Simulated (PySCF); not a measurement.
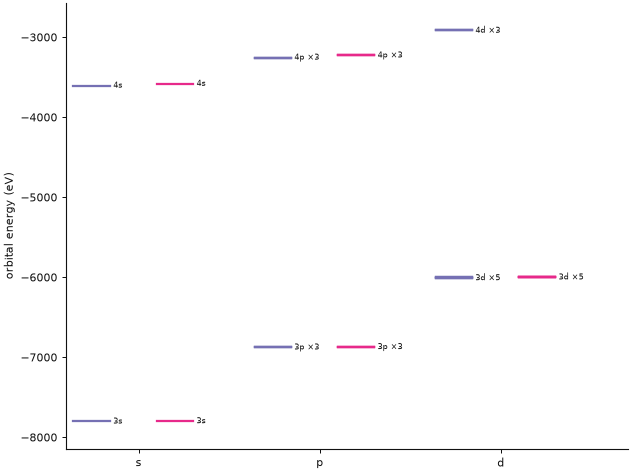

Figure 1. Orbital energies of the mean field, from the top down to −7803 eV, by angular momentum, α spin at the left of each column and β at the right; ×n counts the orbitals under one label. The highest filled orbital is 4d α at −2914 eV, the lowest empty one d α at −2838 eV.

## Atomic calculation for Th⁵¹⁺

System: Th⁵¹⁺, configuration 1s2 2s2 2p6 3s2 3p6 3d10 4s2 4p6 4d3, multiplicity 4.
Method: unrestricted HF, even-tempered 18s14p8d4f3g, spin-free X2C-1e, Gaussian nucleus (PySCF).

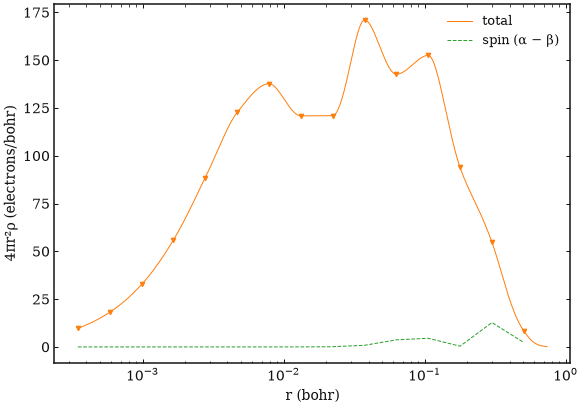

Figure 2. Spherically averaged radial density 4πr²ρ of the mean field and its spin part; markers are the stored points, which are sparse, and the line is a monotone interpolation between them. The largest stored value is 171 electrons/bohr at r = 0.037 bohr. Root-mean-square radii of the shells: 3d 0.150, 3s 0.161, 3p 0.165, 4s 0.324, 4d 0.340, 4p 0.342 bohr.

These pictures come from the run below.

**The input**
```python
from pyscf import gto, scf, dft, mp, cc
mol = gto.M(atom="Th 0 0 0", charge=51, spin=3, symmetry="D2h",
            basis=gto.etbs([(0, 18, 6.6, 2.5), (1, 14, 8.6, 2.5), (2, 8, 8.6, 2.5), (3, 4, 37, 2.7), (4, 3, 55, 2.7)]),
            nucmod="G")
mf = scf.UHF(mol).sfx2c1e()
mf.irrep_nelec = {'Ag': (6, 6), 'B1g': (2, 1), 'B2g': (2, 1), 'B3g': (2, 1), 'B1u': (3, 3), 'B2u': (3, 3), 'B3u': (3, 3)}
mf.kernel()
```

The script is an equivalent of what the driver set up; the driver started from orbitals of its own, so the log can be shorter than this script's would be, and it computed the properties (radii, ⟨L²⟩, response) afterwards. It held the occupations shell by shell, which the script's counts by irreducible representation don't always enforce.

**Log (extracts)**
```
damping factor = 0
level_shift factor = 0
DIIS = <class 'pyscf.scf.diis.CDIIS'>
diis_start_cycle = 1
diis_space = 10
diis_damp = 0
SCF conv_tol = 1e-09
SCF conv_tol_grad = None
number electrons alpha = 21  beta = 18
cycle= 1 E= -24553.3025300455  delta_E= -0.00791  |g|= 0.0485  |ddm|= 0.0244
cycle= 2 E= -24553.3025899284  delta_E= -5.99e-05  |g|= 0.00473  |ddm|= 0.00209
cycle= 3 E= -24553.302590504  delta_E= -5.76e-07  |g|= 9.4e-05  |ddm|= 0.000225
cycle= 4 E= -24553.3025905041  delta_E= -7.64e-11  |g|= 1.16e-05  |ddm|= 2.77e-06
converged SCF energy = -24553.3025905041  <S^2> = 3.7503257  2S+1 = 4.0001628
```

**Key numbers**

```tsv
quantity	value
outcome	converged
total energy	−24553.3026 hartree
⟨S²⟩	3.750
⟨L²⟩	12.00
static polarisability	0.0154 bohr³
C₆ of the like pair	0.00327 hartree bohr⁶
SCF iterations	4
hardware	1 CPU thread, shared host
CPU time	2.4 min (integrals apart)
```

**Notes**

Radii and densities are those of the two-component orbitals, without the picture-change correction, so the innermost s shells come out slightly too small (about 1 % for 1s near Z = 40, more for heavier atoms).
